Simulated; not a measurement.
## Run report: Eu₂PAt, geometry relaxation (part 1 of 2)

- system: Eu₂PAt (R-3m, 4 atoms in the cell)
- method: DFT PBE+U, scalar-relativistic, plane waves, PAW, Ueff = 6 eV on Eu f, spin-polarised

The structure was built on a prototype by a generator; it need not be a known phase. It belongs to a series of runs on one base structure; here: volume 38.434 Å³/atom.

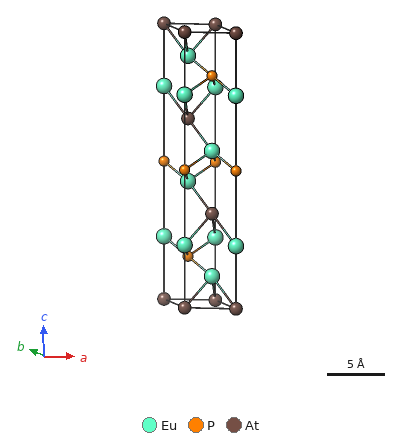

Figure 1. The input geometry (ball-and-stick view of the cell 3 times as large as that of the calculation, set on its symmetry axes, seen slightly off an axis).

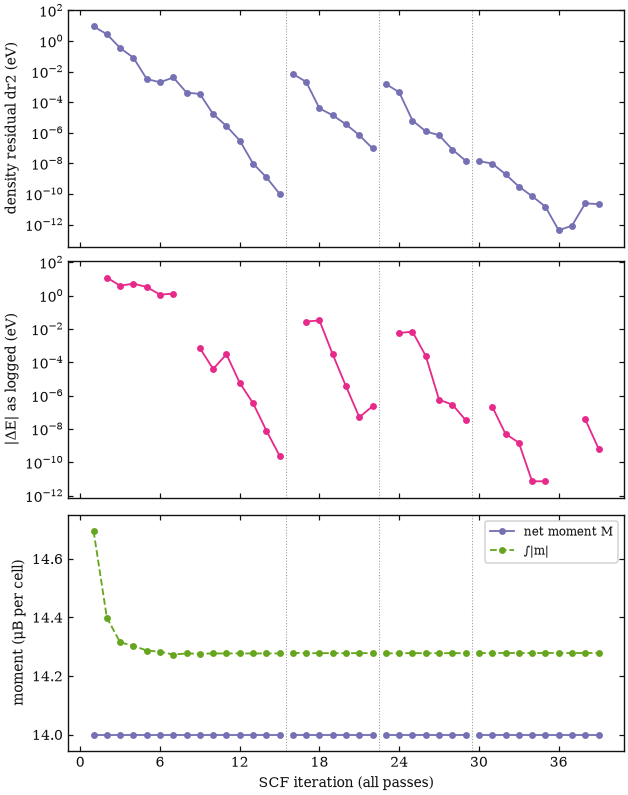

Figure 2. Convergence of the self-consistent field: density residual dr2, size of the energy change and magnetic moment against the SCF iteration. The dotted lines part the SCF passes of the relaxation: geometry steps, rejected trials and re-solves on a re-selected basis. The passes take 15, 7, 7 and 10 iterations. The net moment stays at 14.0 μB per cell.

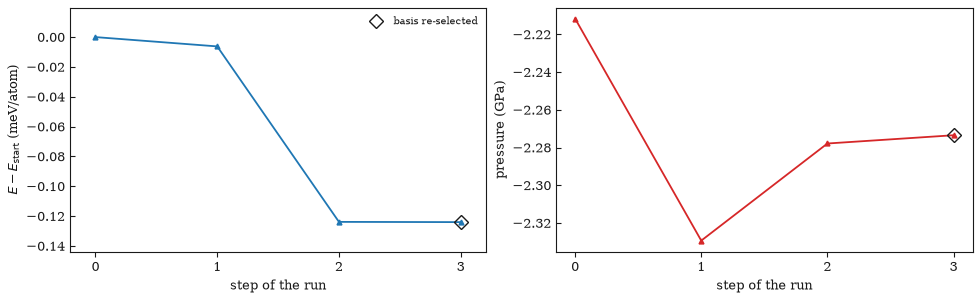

Figure 3. Progress of the relaxation, step by step (the first geometry is step 0 here and step 1 in the log). The largest moves relative to the cell, 0.009 Å, are those of Eu1 and Eu2. P and At stay in place. Among the contacts that change: Eu1–At4 3.759 → 3.753 Å, Eu1–P3 3.066 → 3.070 Å. The space group stays R-3m (No. 166). The energy falls by 0.1 meV per atom in 2 geometry steps. Largest force component: 0.055 eV/Å at the start, 0.0015 eV/Å at the end. Pressure: −2.21 GPa at the start and −2.27 GPa at the end. A last SCF at the same geometry on a re-selected plane-wave basis shifts the energy by next to nothing (0.0 meV per atom). (Atoms are counted from 1 in the order of the input.)

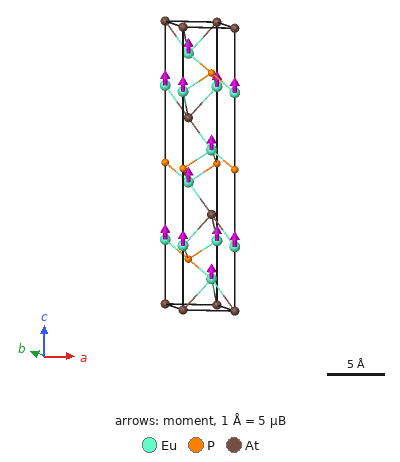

Figure 4. Magnetic moments of the sites as pink arrows (ball-and-stick view of the cell 3 times as large as that of the calculation, set on its symmetry axes, seen slightly off an axis); small moments hardly show. The run is collinear, so the axis drawn is arbitrary. Site moments: Eu1, Eu2 (6.90 μB); P3 (−0.11 μB). They are counted near the atoms and needn't add up to the moment of the cell. Atoms are counted from 1 in the order of the input.

The input and output of the run follow.

Input file:
```yaml
crystal:
  lattice:
    - [2.3064930638, 1.3316543913, 8.3421608119]
    - [-2.3064930638, 1.3316543913, 8.3421608119]
    - [0.0, -2.6633087825, 8.3421608119]
  atoms:
    - { symbol: Eu, position: [0.2273322053, 0.2273322053, 0.2273322053], spin: 7.59 }
    - { symbol: Eu, position: [0.7726677947, 0.7726677947, 0.7726677947], spin: 7.59 }
    - { symbol: P, position: [0.5, 0.5, 0.5] }
    - { symbol: At, position: [0.0, 0.0, 0.0] }
basis:
  ecutwfc: 600
  ecutrho_ratio: 5
kpoints:
  mp_grid: { grid: [6, 6, 6] }
hamiltonian:
  xc: pbe
  hubbard:
    sites:
      - { species: Eu, l: f, u_eff: 6.0, starting_ns: start.occupation_matrices }
    ns_hold: { iters: 6 }
scf:
  occupations: { method: gaussian, width: 0.05 }
  lower_state_search: "off"
output:
  forces: true
  stress: true
  eigenvalues: true
  populations: true
magnetization:
  spin_polarized: true
relax:
  f_tol: 0.01
  max_steps: 40
  cell: { stress_tol: 0.1, fix: [volume] }
```

The program's output:
```
Warning: basis.ecutwfc = 600 eV is below the records' recommended 620 eV, and the density's cutoff is lower with it unless basis.ecutrho_ratio is high enough to keep the records' density cutoff: compare with a run at a higher cutoff
basis.fft_grid_basis auto: the FFT boxes are laid along the combinations [[1, 0, -1], [0, 1, -1], [0, 0, 1]] of the cell's own vectors, 4.613, 4.613 and 8.757 Å long. The dense box has 45×45×80 points. Along the cell's own vectors, as sized, it would have 80×80×80, 3.16 times as many. Of the 12 symmetry operations that the crystal satisfies within crystal.symmetry.tolerance (time reversal apart; of a slab, those that keep its plane) the dense box along the cell's own vectors carries 12, and the one as laid loses 8 of those. basis.fft_grid_basis: typed keeps the cell's own vectors: state it where this run's energies or levels are differenced outside the engine with another run's, or held beside a run that keeps those vectors.
Eu: projections on atomic orbitals take those of the free atom [Kr 4d10] 4f7 5s2 5p6 5d0 6s2, of charge +0.00 (hamiltonian.pseudopotentials.projection_atoms); the dataset's partial waves leave at most 1.0e-3 of an orbital's norm unspanned inside its sphere
P: projections on atomic orbitals take those of the free atom [Ne] 3s2 3p3, of charge +0.00 (hamiltonian.pseudopotentials.projection_atoms); the dataset's partial waves leave at most 1.0e-7 of an orbital's norm unspanned inside its sphere
At: projections on atomic orbitals take those of the free atom [Kr 4d10 4f14] 5s2 5p6 5d10 6s2 6p5, of charge +0.00 (hamiltonian.pseudopotentials.projection_atoms); the dataset's partial waves leave at most 7.8e-6 of an orbital's norm unspanned inside its sphere
hamiltonian.hubbard.sites[].starting_ns: atoms 0, 1 take their starting occupation matrices from start.occupation_matrices, whose run converged (SHA-256 )
Engine: dft, aarch64-unknown-linux-gnu
Pseudopotentials: kind: paw
Pseudopotential: Eu, paw, valence charge 17, recommended cutoff 420 eV (normal), Eu.paw
Pseudopotential: P, paw, valence charge 5, recommended cutoff 420 eV (normal), P.paw
Pseudopotential: At, paw, valence charge 25, recommended cutoff 620 eV (normal), At.paw
Functional definition: PBE
  parameter kappa = 0.804
  parameter beta = 0.06672455060314922
  exchange = pbe_x(kappa = kappa, mu = beta*pi^2/3)
  correlation = pbe_c(beta = beta)
Crystal: 4 atoms, lattice volume = 153.735 Å³
Basis set: ecut = 600 eV, 5145 PW (Γ), FFT grids on a1−a3, a2−a3, a3, exchange–correlation on 90×90×160 points (8 copies of the dense FFT grid, shifted against one another)
Bands: 48, of which v1, the nominal top of the filled ones, is band 32 counted from 1 (31 counted from 0)
Symmetry: 12 space group operations
Space group: R-3m (ITA 166), of the structure as read, at distance tolerance 5.4e-5 Å
Magnetic group: BNS 166.97 (UNI 1327), of the structure as read, at distance tolerance 5.4e-5 Å
k-points: 32 of 216
Non-local potential: Eu, projectors of the file, l = 0: 3, l = 1: 2, l = 2: 2, l = 3: 3
Non-local potential: P, projectors of the file, l = 0: 2, l = 1: 2, l = 2: 2
Non-local potential: At, projectors of the file, l = 0: 3, l = 1: 3, l = 2: 3, l = 3: 2
PAW form: soft (Blöchl's): semilocal exchange-correlation on the pseudo side does not see the compensation charge
PAW one-centre angular grid: Eu, 590 points (default); XC on 64 Gauss nodes
PAW one-centre angular grid: P, 110 points (default); XC on 64 Gauss nodes
PAW one-centre angular grid: At, 590 points (default); XC on 64 Gauss nodes
Initial density: superposition of atomic densities (chi_scale 0.1, normalization cell)
Starting moments: Σ|m| = 15.18 μB on 2 of 4 sites
Initial wavefunctions: pseudopotential atomic-orbital guess
Functional: x = pbe(κ = 0.804, μ = 0.2195149727645171), c = pbe(β = 0.06672455060314922)
SCF iter   1: F=—  HF=-36045.417668 eV  |F-HF|=—  |Δ(HF+E_count)|=         —  Δρ=2.24e-1 (↑2.24e-1 ↓1.66e-1)  dr2=8.81e0  dr2_m=5.33e1  M=14.000 μB ∫|m|=14.695 μB  β_m=1.00  ethr=3.10e-3  ⟨swp⟩=6.3  Hψ=11068  notcnv=0
preconditioner: auto → Resta (q_TF=auto, 2.358 Å⁻¹)  ε∞=3.8  [insulator: Δε(μ)=0.319 eV  Ē_g=10.670 eV  σ=0.050 eV  W_gap=1.00  n_scr=30 (ndim 8)  ℏωp=18.0 eV  f_vac=0.007  D(μ)=0.00/eV (n_scr^D=0)  ε∞_Penn≈3.8]
spin=Collinear: Resta preconditioning applied to the charge; magnetization (m = ρ↑ − ρ↓) channel mixes plain (no charge-response kernel on spin).
SCF iter   2: F=—  HF=-36033.462749 eV  |F-HF|=—  |Δ(HF+E_count)|=    1.20e1  Δρ=4.20e-2 (↑4.20e-2 ↓1.77e-2)  dr2=2.78e0  dr2_m=1.09e0  M=14.000 μB ∫|m|=14.399 μB  β_m=1.00  ethr=3.10e-3  ⟨swp⟩=4.4  Hψ=7804  notcnv=0  defer=318
SCF iter   3: F=—  HF=-36037.336508 eV  |F-HF|=—  |Δ(HF+E_count)|=    3.87e0  Δρ=7.47e-3 (↑7.47e-3 ↓4.58e-3)  dr2=3.47e-1  dr2_m=9.66e-3  M=14.000 μB ∫|m|=14.315 μB  β_m=1.00  ethr=3.10e-3  ⟨swp⟩=5.2  Hψ=8021  notcnv=0  defer=313
SCF iter   4: F=—  HF=-36042.524341 eV  |F-HF|=—  |Δ(HF+E_count)|=    5.19e0  Δρ=3.94e-3 (↑3.91e-3 ↓3.94e-3)  dr2=8.00e-2  dr2_m=8.94e-3  M=14.000 μB ∫|m|=14.303 μB  β_m=1.00  ethr=5.42e-4  ⟨swp⟩=5.6  Hψ=7386  notcnv=0  defer=323
SCF iter   5: F=—  HF=-36045.762721 eV  |F-HF|=—  |Δ(HF+E_count)|=    3.24e0  Δρ=2.46e-3 (↑2.46e-3 ↓2.29e-3)  dr2=3.27e-3  dr2_m=6.86e-3  M=14.000 μB ∫|m|=14.287 μB  β_m=0.30  ethr=1.25e-4  ⟨swp⟩=5.1  Hψ=6847  notcnv=0  defer=334
Mixer restart at iter 5: flushing history
spin-set hold released at iteration 5 (site moments contracting): the magnetisation degrees of freedom join the quasi-Newton model from the next iteration; the mixer history was flushed
SCF iter   6: F=—  HF=-36046.895881 eV  |F-HF|=—  |Δ(HF+E_count)|=    1.13e0  Δρ=2.99e-3 (↑2.31e-3 ↓2.99e-3)  dr2=1.99e-3  dr2_m=9.27e-3  M=14.000 μB ∫|m|=14.283 μB  β_m=0.64  ethr=5.10e-6  ⟨swp⟩=3.0  Hψ=6720  notcnv=0  defer=334
SCF iter   7: F=—  HF=-36048.195202 eV  |F-HF|=—  |Δ(HF+E_count)|=    1.30e0  Δρ=2.88e-3 (↑2.88e-3 ↓1.14e-3)  dr2=4.12e-3  dr2_m=5.61e-3  M=14.000 μB ∫|m|=14.273 μB  β_m=0.64  ethr=3.11e-6  ⟨swp⟩=4.8  Hψ=8861  notcnv=0  defer=337
Mixer restart at iter 7: flushing history
SCF iter   8: F=—  HF=-36048.194834 eV  |F-HF|=—  |Δ(HF+E_count)|=         —  Δρ=7.09e-4 (↑2.41e-4 ↓7.09e-4)  dr2=4.21e-4  dr2_m=2.79e-4  M=14.000 μB ∫|m|=14.277 μB  β_m=0.64  ethr=3.11e-6  ⟨swp⟩=2.9  Hψ=5450  notcnv=0  defer=331
SCF iter   9: F=—  HF=-36048.195542 eV  |F-HF|=—  |Δ(HF+E_count)|=   7.08e-4  Δρ=7.58e-4 (↑7.58e-4 ↓2.65e-4)  dr2=3.44e-4  dr2_m=3.61e-4  M=14.000 μB ∫|m|=14.276 μB  β_m=0.58  ethr=6.58e-7  ⟨swp⟩=2.5  Hψ=5443  notcnv=0  defer=331
SCF iter  10: F=—  HF=-36048.195502 eV  |F-HF|=—  |Δ(HF+E_count)|=   3.93e-5  Δρ=1.98e-4 (↑1.63e-4 ↓1.98e-4)  dr2=1.65e-5  dr2_m=4.38e-5  M=14.000 μB ∫|m|=14.277 μB  β_m=0.71  ethr=5.38e-7  ⟨swp⟩=2.2  Hψ=4951  notcnv=0  defer=331
SCF iter  11: F=—  HF=-36048.195804 eV  |F-HF|=—  |Δ(HF+E_count)|=   3.02e-4  Δρ=4.34e-5 (↑4.34e-5 ↓3.70e-5)  dr2=2.75e-6  dr2_m=1.93e-6  M=14.000 μB ∫|m|=14.277 μB  β_m=0.85  ethr=2.58e-8  ⟨swp⟩=2.0  Hψ=4748  notcnv=0  defer=331
SCF iter  12: F=—  HF=-36048.195810 eV  |F-HF|=—  |Δ(HF+E_count)|=   5.79e-6  Δρ=6.17e-6 (↑4.90e-6 ↓6.17e-6)  dr2=3.10e-7  dr2_m=3.92e-9  M=14.000 μB ∫|m|=14.277 μB  β_m=0.93  ethr=4.29e-9  ⟨swp⟩=2.0  Hψ=4107  notcnv=0  defer=331
iter 13 did not close the SCF: its close was put off until two iterations running show no level that it waits for move by more than its bar (scf_convergence_deferred on its scf_iter line)
SCF iter  13: F=-36048.195810 eV  HF=-36048.195810 eV  |F-HF|=5.05e-9  |Δ(HF+E_count)|=   3.55e-7  Δρ=1.21e-6 (↑1.21e-6 ↓9.12e-7)  dr2=9.76e-9  dr2_m=1.38e-10  M=14.000 μB ∫|m|=14.277 μB  β_m=0.96  ethr=1.56e-10  ⟨swp⟩=20.7  Hψ=22013  notcnv=0
iter 14 did not close the SCF: its close was put off until two iterations running show no level that it waits for move by more than its bar (scf_convergence_deferred on its scf_iter line)
SCF iter  14: F=-36048.195810 eV  HF=-36048.195810 eV  |F-HF|=3.27e-10  |Δ(HF+E_count)|=   8.06e-9  Δρ=4.74e-7 (↑4.74e-7 ↓2.99e-7)  dr2=1.24e-9  dr2_m=7.99e-11  M=14.000 μB ∫|m|=14.277 μB  β_m=0.90  ethr=1.52e-11  ⟨swp⟩=2.0  Hψ=8309  notcnv=0
SCF iter  15: F=-36048.195810 eV  HF=-36048.195810 eV  |F-HF|=2.91e-11  |Δ(HF+E_count)|=  2.47e-10  Δρ=1.77e-7 (↑1.77e-7 ↓8.14e-8)  dr2=1.01e-10  dr2_m=7.48e-12  M=14.000 μB ∫|m|=14.277 μB  ethr=1.94e-12  ⟨swp⟩=1.1  Hψ=7185  notcnv=0
SCF 1 converged in 15 iterations: F = -36048.195810 eV  dr2 = 1.01e-10
  greatest PAW one-centre occupation: 1.001 electrons in one spin orbital (limit 2), on the Eu atom at site 1 (counted from 0), in its partial waves of l = 0
relax step   1: F+E_penalty+E_count = -36048.19581034 eV  Δ(F+E_penalty+E_count) = +0.000e0 eV  max|allowed force component| = 5.510e-2 eV/Å  Δτ_max = 0.0000 Å  P = -2.212 GPa  Ω = 153.735 Å³  fix = [volume]  reactions: volume -2.212 GPa  (15 SCF iters, dr2 threshold 1.00e-7 eV, accepted)
Initial density: handed on by an earlier stage of this run
Starting moments: Σ|m| = 15.18 μB on 2 of 4 sites; this step starts from the density that it was given
Initial wavefunctions: those handed on with the density
iter 1 solved again at ethr=1.12e-5 eV; its pass at ethr=3.10e-3 eV (dr2=7.15e-3 eV) is discarded
SCF iter   1: F=—  HF=-36048.135854 eV  |F-HF|=—  |Δ(HF+E_count)|=         —  Δρ=1.01e-2 (↑1.01e-2 ↓7.59e-3)  dr2=7.00e-3  dr2_m=1.10e-1  M=14.000 μB ∫|m|=14.279 μB  β_m=0.30  ethr=1.12e-5  ⟨swp⟩=2.6  Hψ=15743  notcnv=0
preconditioner: auto → Resta (q_TF=auto, 2.358 Å⁻¹)  ε∞=3.3  [insulator: Δε(μ)=1.280 eV  Ē_g=12.893 eV  σ=0.050 eV  W_gap=1.00  n_scr=30 (ndim 8)  ℏωp=19.4 eV  f_vac=0.038  D(μ)=0.00/eV (n_scr^D=0)  ε∞_Penn≈3.3]
spin=Collinear: Resta preconditioning applied to the charge; magnetization (m = ρ↑ − ρ↓) channel mixes plain (no charge-response kernel on spin).
SCF iter   2: F=—  HF=-36048.163476 eV  |F-HF|=—  |Δ(HF+E_count)|=   2.76e-2  Δρ=7.15e-3 (↑7.15e-3 ↓5.57e-3)  dr2=2.10e-3  dr2_m=5.69e-2  M=14.000 μB ∫|m|=14.278 μB  β_m=0.65  ethr=1.09e-5  ⟨swp⟩=2.0  Hψ=4964  notcnv=0
SCF iter   3: F=—  HF=-36048.195546 eV  |F-HF|=—  |Δ(HF+E_count)|=   3.21e-2  Δρ=3.50e-4 (↑2.95e-4 ↓3.50e-4)  dr2=3.91e-5  dr2_m=1.39e-4  M=14.000 μB ∫|m|=14.278 μB  β_m=0.68  ethr=3.28e-6  ⟨swp⟩=2.5  Hψ=6269  notcnv=0
SCF iter   4: F=—  HF=-36048.195839 eV  |F-HF|=—  |Δ(HF+E_count)|=   2.93e-4  Δρ=8.69e-5 (↑8.69e-5 ↓4.69e-5)  dr2=1.38e-5  dr2_m=3.17e-6  M=14.000 μB ∫|m|=14.278 μB  β_m=0.66  ethr=6.11e-8  ⟨swp⟩=2.3  Hψ=5625  notcnv=0
SCF iter   5: F=—  HF=-36048.195835 eV  |F-HF|=—  |Δ(HF+E_count)|=   3.56e-6  Δρ=3.83e-5 (↑3.83e-5 ↓2.33e-5)  dr2=3.52e-6  dr2_m=6.24e-7  M=14.000 μB ∫|m|=14.278 μB  β_m=0.65  ethr=2.16e-8  ⟨swp⟩=2.0  Hψ=5222  notcnv=0
SCF iter   6: F=—  HF=-36048.195835 eV  |F-HF|=—  |Δ(HF+E_count)|=   5.04e-8  Δρ=1.10e-5 (↑1.10e-5 ↓9.18e-6)  dr2=6.94e-7  dr2_m=4.52e-8  M=14.000 μB ∫|m|=14.278 μB  β_m=0.81  ethr=5.51e-9  ⟨swp⟩=2.4  Hψ=4625  notcnv=0
SCF iter   7: F=-36048.195835 eV  HF=-36048.195835 eV  |F-HF|=1.73e-9  |Δ(HF+E_count)|=   2.32e-7  Δρ=2.97e-6 (↑2.97e-6 ↓2.56e-6)  dr2=9.40e-8  dr2_m=1.61e-9  M=14.000 μB ∫|m|=14.278 μB  ethr=2.96e-10  ⟨swp⟩=9.6  Hψ=13878  notcnv=0
SCF 2 converged in 7 iterations: F = -36048.195835 eV  dr2 = 9.40e-8
```

Timing: the PBE+U fixed-volume relaxation behind this (4 atoms in its input) took 5.1 min of wall time on 2 threads (processor not recorded). The program was a development build.
